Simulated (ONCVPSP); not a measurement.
# An ONCV potential for Cu, from input to tests

Do these settings give a usable potential? It is generated, then checked for transferability, scattering, ghosts and hardness.

Method: ONCVPSP 4.0.1.1 (patched build), PBE, scalar-relativistic.

### 1 The atom and the settings

The settings as typed:

- element: copper (Cu, Z = 29)
- type: optimised norm-conserving Vanderbilt (ONCV)
- frozen core: [Ne]
- valence charge: 19
- reference configuration: 3s2 3p6 3d10 4s1
- partial waves: 3s+4s: rc 1.10 bohr, ncon 4, nbas 9, qcut 11.6 1/bohr, 2 projectors; 3p: rc 1.10 bohr, ncon 5, nbas 8, qcut 11.3 1/bohr, 2 projectors, debl 3.4 Ha; 3d: rc 0.90 bohr, ncon 3, nbas 7, qcut 14.4 1/bohr, local
- local potential: the d channel
- core correction: Teter function, fcfact 5, rcfact 1.15

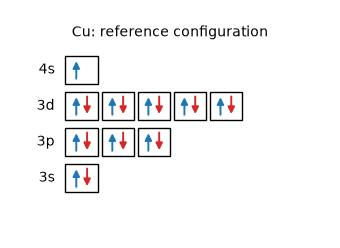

The outer shells as boxes. The arrows follow Hund's rule for the drawing; the calculation itself is spin-unpolarised.

### 2 Generation

Cu.dat

```
# ATOM AND REFERENCE CONFIGURATION
# atsym  z   nc   nv     iexc    psfile
  Cu 29.00    3    4        4      upf
#
#   n    l    f
    1    0    2.00
    2    0    2.00
    2    1    6.00
    3    0    2.00
    3    1    6.00
    3    2   10.00
    4    0    1.00
#
# PSEUDOPOTENTIAL AND OPTIMIZATION
# lmax
    2
#
#   l,   rc,      ep,       ncon, nbas, qcut
    0    1.10    0.00    4    9   11.60
    1    1.10    0.00    5    8   11.30
    2    0.90    0.00    3    7   14.40
#
# LOCAL POTENTIAL
# lloc, lpopt,  rc(5),   dvloc0
    2    5    0.90    0.00
#
# VANDERBILT-KLEINMAN-BYLANDER PROJECTORs
# l, nproj, debl
    0    2    0.90
    1    2    3.40
    2    0    1.40
#
# MODEL CORE CHARGE
# icmod, fcfact, rcfact
    3    5.00    1.15
#
# LOG DERIVATIVE ANALYSIS
# epsh1, epsh2, depsh
   -6.00    5.00    0.04
#
# OUTPUT GRID
# rlmax, drl
    6.00    0.01
#
# TEST CONFIGURATIONS
# ncnf
    4
# nvcnf
#   n    l    f
    4
    3    0    2.00
    3    1    6.00
    3    2   10.00
    4    0    0.00
#
    4
    3    0    2.00
    3    1    6.00
    3    2    9.00
    4    0    0.00
#
    4
    3    0    2.00
    3    1    6.00
    3    2    8.00
    4    0    0.00
#
    4
    3    0    2.00
    3    1    6.00
    3    2    9.00
    4    0    2.00
#
```

Run with:

```sh
$ oncvpsp.x < Cu.dat > Cu.out
```

What the program wrote to Cu.out (without the consistency checks and plot data):

```text
ONCVPSP  (Optimized Norm-Conservinng Vanderbilt PSeudopotential)
scalar-relativistic version 4.0.1.1, modified

#   n    l    f        energy (Ha)
    1    0    2.00    -3.2527452E+02
    2    0    2.00    -3.9045224E+01
    2    1    6.00    -3.3698282E+01
    3    0    2.00    -4.2152924E+00
    3    1    6.00    -2.6512387E+00
    3    2   10.00    -1.8516466E-01
    4    0    1.00    -1.6941097E-01

Reference configufation results
  iterations    31
  all-electron total energy (Ha)   -1.65484922D+03

Begin loop to  construct optimized pseudo wave functions
and semi-local pseudopoentials for all angular momenta

Calculating optimized projector #   1

 for l=   0

    Fraction of norm inside rc  0.915403
    Optimizing pswf for qcut=  11.61 a_B^-1,  ecut=  67.44 Ha
    Residual kinetic energy error=  1.67D-06 Ha

    Energy error per electron        Cutoff
         Ha          eV             Ha
         0.01000     0.27211       36.09
         0.00100     0.02721       47.11
         0.00010     0.00272       55.53
         0.00001     0.00027       62.05

Calculating optimized projector #   2

 for l=   0

    Fraction of norm inside rc  0.025074
    Optimizing pswf for qcut=  11.61 a_B^-1,  ecut=  67.44 Ha
    Residual kinetic energy error=  5.55D-07 Ha

    Energy error per electron        Cutoff
         Ha          eV             Ha
         0.01000     0.27211       11.87
         0.00100     0.02721       37.77
         0.00010     0.00272       49.71
         0.00001     0.00027       58.30

   Wellstate for l =  1  n =  5
     eigenvalue =   0.7488
     asymptotic potential =   1.2488
     half-point radius =  5.0856

Calculating optimized projector #   1

 for l=   1

    Fraction of norm inside rc  0.874945
    Optimizing pswf for qcut=  11.31 a_B^-1,  ecut=  63.96 Ha
    Residual kinetic energy error=  3.63D-06 Ha

    Energy error per electron        Cutoff
         Ha          eV             Ha
         0.01000     0.27211       35.68
         0.00100     0.02721       44.90
         0.00010     0.00272       52.47
         0.00001     0.00027       59.02

Calculating optimized projector #   2

 for l=   1

    Fraction of norm inside rc  0.022744
    Optimizing pswf for qcut=  11.31 a_B^-1,  ecut=  63.96 Ha
    Residual kinetic energy error=  6.82D-07 Ha

    Energy error per electron        Cutoff
         Ha          eV             Ha
         0.01000     0.27211       23.93
         0.00100     0.02721       34.81
         0.00010     0.00272       44.06
         0.00001     0.00027       51.74

Calculating optimized projector #   1

 for l=   2

    Fraction of norm inside rc  0.527265
    Optimizing pswf for qcut=  14.42 a_B^-1,  ecut= 103.96 Ha
    Residual kinetic energy error=  1.20D-04 Ha

    Energy error per electron        Cutoff
         Ha          eV             Ha
         0.01000     0.27211       77.89
         0.00100     0.02721       91.56
         0.00010     0.00272      107.83

Construct Vanderbilt / Kleinmman-Bylander projectors

B matrix Hermiticity error, ll=   0
   1   2    4.2629E-04

  Orthonormal projector coefficients -8.7010E+01  1.8511E+01

B matrix Hermiticity error, ll=   1
   1   2   -3.1791E-04

  Orthonormal projector coefficients  1.2949E+01 -6.9819E+00

Model core correction analysis
  based on d2Exc/dn_idn_j

d2excae - all-electron derivatives

   -4.338144D-02   -4.014180D-02   -2.757816D-02   -1.541291D-03
   -4.014198D-02   -3.848482D-02   -2.725529D-02   -1.864240D-03
   -2.757852D-02   -2.725551D-02   -2.460790D-02   -7.274296D-03
   -1.541147D-03   -1.863896D-03   -7.272240D-03   -3.482237D-02

d2excps - pseudofunction derivatives with no core correction

   -4.635999D-02   -4.106937D-02   -3.013311D-02   -1.771939D-03
   -4.106989D-02   -3.914429D-02   -2.998201D-02   -1.925615D-03
   -3.013370D-02   -2.998219D-02   -2.613699D-02   -7.357666D-03
   -1.771585D-03   -1.925270D-03   -7.355612D-03   -3.483605D-02

rms 2nd derivative error    1.608968E-03

rmatch, rhocmatch    0.3500   79.2720

Teter function model core charge with specified parameters

d2excps - pseudofunction derivatives with core correction

   -4.085584D-02   -3.917616D-02   -2.963164D-02   -1.483937D-03
   -3.917620D-02   -3.826717D-02   -2.969901D-02   -1.825330D-03
   -2.963184D-02   -2.969918D-02   -2.602741D-02   -7.330226D-03
   -1.483783D-03   -1.824982D-03   -7.328172D-03   -3.482107D-02

rms 2nd derivative error    1.385151E-03

Pseudoatom total energy -196.323072

Diagnostic tests using Vanderbilt-Kleinman-Bylander pseudopotentials
  1 or more projectors used as specified by nproj input data

   l    rcore       rmatch      e in        delta e   norm test  slope test

   0   1.1036626   1.1371722  -4.2152924   0.0000065   1.0001806   1.0001743
   0   1.1036626   1.1371722  -0.1694110   0.0000070   1.0000709   1.0000594

   1   1.1036626   1.1371722  -2.6512387  -0.0000251   1.0002573   1.0002701
   1   1.1036626   1.1371722   0.7487613   0.0000116   1.0003129   1.0003129

   2   0.9005441   0.9278866  -0.1851647  -0.0000517   0.9999760   0.9998677

 Testing for bound ghosts
   n   l    E NL Schr. Eq   E Basis Diag.   E Cutoff

       0                      -77.385896    287.36  WARNING - GHOST(-)
   1   0       -4.215286       -4.215256    287.36
   2   0       -0.169404        0.125344    287.36

   2   1       -2.651264       -2.651148    249.14

 Testing for highly-localized positive-energy ghosts
       l    <radius>/rc     E Basis Diag.   E Cutoff

Test configuration 0

   n   l     f        eae           eps        diff
   1   0  2.0000 -325.27451999
   2   0  2.0000  -39.04522397
   2   1  6.0000  -33.69828223
   3   0  2.0000   -4.21529237   -4.21528583    6.55D-06
   3   1  6.0000   -2.65123870   -2.65126377   -2.51D-05
   3   2 10.0000   -0.18516466   -0.18521638   -5.17D-05
   4   0  1.0000   -0.16941097   -0.16940395    7.02D-06

    Total energies and differences
      AE_ref= -1.65484922D+03  AE_tst= -1.65484922D+03  dif=  0.00D+00
      PS_ref= -1.96323072D+02  PS_tst= -1.96323072D+02  dif= -2.84D-14
      PSP excitation error=  2.84D-14

Test configuration 1

psatom: WARNING lschvkbb convergence error n,l,iter=   3   2  49
ea(ii),et,emin,emax -4.685291E-01 -5.153820E-01 -5.153820E-01 -5.153820E-01
run_config: WARNING for fully non-local PS atom, stg. 1
 WARNING no output for configuration 2

Test configuration 2

   n   l     f        eae           eps        diff
   1   0  2.0000 -326.21755518
   2   0  2.0000  -39.99094519
   2   1  6.0000  -34.64342349
   3   0  2.0000   -5.15541721   -5.15670085   -1.28D-03
   3   1  6.0000   -3.58743895   -3.58859915   -1.16D-03
   3   2  9.0000   -1.08881248   -1.08965097   -8.38D-04

    Total energies and differences
      AE_ref= -1.65484922D+03  AE_tst= -1.65376575D+03  dif=  1.08D+00
      PS_ref= -1.96323072D+02  PS_tst= -1.95239246D+02  dif=  1.08D+00
      PSP excitation error= -3.57D-04

Test configuration 3

psatom: WARNING lschvkbb convergence error n,l,iter=   3   2   3
ea(ii),et,emin,emax -1.852164E-01 -2.037380E-01 -2.037380E-01 -2.037380E-01
run_config: WARNING for fully non-local PS atom, stg. 1
 WARNING no output for configuration 4

Test configuration 4

   n   l     f        eae           eps        diff
   1   0  2.0000 -325.46576020
   2   0  2.0000  -39.25781283
   2   1  6.0000  -33.90875409
   3   0  2.0000   -4.40982368   -4.41141768   -1.59D-03
   3   1  6.0000   -2.84098750   -2.84249829   -1.51D-03
   3   2  9.0000   -0.34980146   -0.35031613   -5.15D-04
   4   0  2.0000   -0.21359831   -0.21362302   -2.47D-05

    Total energies and differences
      AE_ref= -1.65484922D+03  AE_tst= -1.65477676D+03  dif=  7.25D-02
      PS_ref= -1.96323072D+02  PS_tst= -1.96250407D+02  dif=  7.27D-02
      PSP excitation error= -1.98D-04
```

Run time: 3 s. Hardware: 1 thread of Neoverse-V2, shared host.

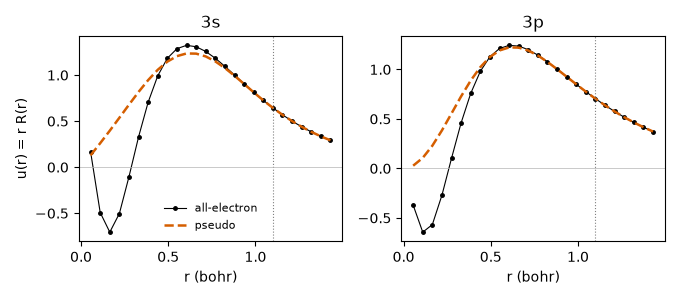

Bound waves of the atom and their pseudo partners (3s, 3p), with the matching radii dotted. The curves join 26 sampled radii, too few to resolve the innermost nodes.

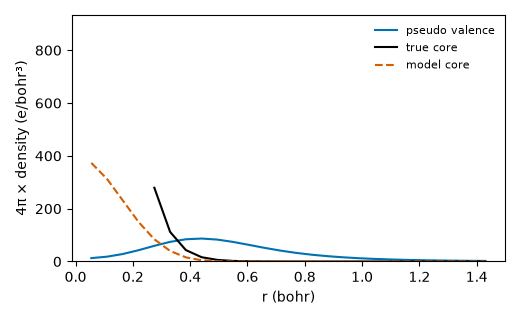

Valence density, true core and model core. The true core is left out near the nucleus, where the program caps it.

### 3 The configuration tests of the same run

2 tests gave no usable energy difference (3s2 3p6 3d10 4s0; 3s2 3p6 3d8 4s0).

Excitation and ionisation energies from 3s2 3p6 3d10 4s1, with the error of the potential.

```csv
valence configuration,charge,ΔE all-electron (eV),error AE − PS (meV)
3s2 3p6 3d9 4s0,+2,29.483,-9.7
3s2 3p6 3d9 4s2,0,1.972,-5.4
```

### 4 Does it scatter like the atom?

Taken from the files of the generation run. The phase is arctan(r·R′/R) of the radial function R, unwrapped, with energies in Ha. A pole is an energy at which the radial function vanishes at the test radius. The pseudo phase is shifted by a multiple of π to meet the all-electron one at the reference energy. Levels narrower than the energy grid can be missing from the poles. The last column is the largest difference on the grid between −0.5 and +0.5 Ha.

| channel | radius (bohr) | reference (Ha) | poles AE | poles PS | window around the reference with phases within 0.05 rad (Ha) | largest difference near zero (rad) |
| --- | --- | --- | --- | --- | --- | --- |
| s | 1.12 | -0.17 | -3.05 | -3.05 | the whole range | 0.000 |
| p | 1.12 | -2.65 | -1.32 | -1.32 | the whole range | 0.000 |
| d | 0.91 | -0.19 | 2.91 | 3.28 | below 4.3 | 0.003 |

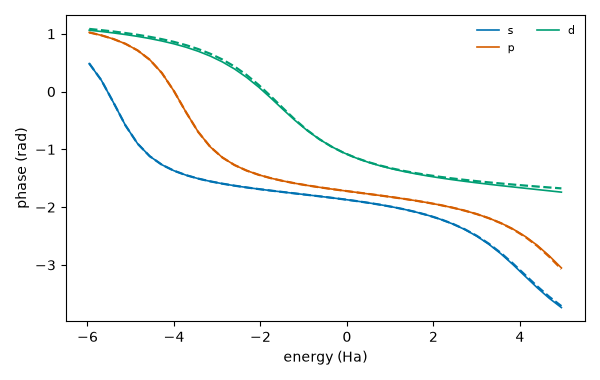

Phases by channel: all-electron solid, pseudo dashed.

### 5 Convergence and ghost test

From the same output: the cutoffs (Ha) at which the residual kinetic energy of the hardest occupied pseudo-wave falls to 1 and 0.1 mHa per electron are 92 Ha and 108 Ha.

The program's own ghost test: GHOST(-) flagged for s at -2105.8 eV; no localised positive-energy state flagged.

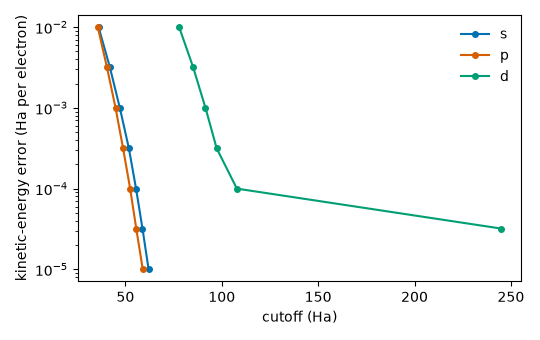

Convergence profile of the first projector's wave in each channel.

### 6 What came out

| quantity | value |
| --- | --- |
| cutoffs for 1 and 0.1 mHa per electron, occupied waves | 92 Ha and 108 Ha |
| bound ghosts | s at -2105.78 eV |
| GHOST(+) flags | none at low energy |
| largest test error (AE − PS) | -9.7 meV, for 3s2 3p6 3d9 4s0 (2 tests unsolved) |
| largest phase difference near zero energy, channels read | 0.003 rad |
| rms error of d²Exc/dn², without and with the model core | 1.61 and 1.39 mHa |

**Reading.** A bound ghost (s) makes it unfit for use: electrons can fall into a state that the atom doesn't have. The worst unpolarised test, 3s2 3p6 3d9 4s0, is off by 9.7 meV on 29.5 eV; by total energies transferability rates as good where solved. Atomic tests can pass in spite of a ghost, since they solve only for the levels asked. Of the tests 2 gave no usable energy difference, which is a warning in itself. The potential is very hard: the looser tolerance needs 92 Ha. At the looser tolerance the 3d wave is the slowest; 3s needs 47 Ha. Near zero energy the phases of the channels with partial waves agree within 0.003 rad. These are tests on the free atom; a crystal test is still owed.
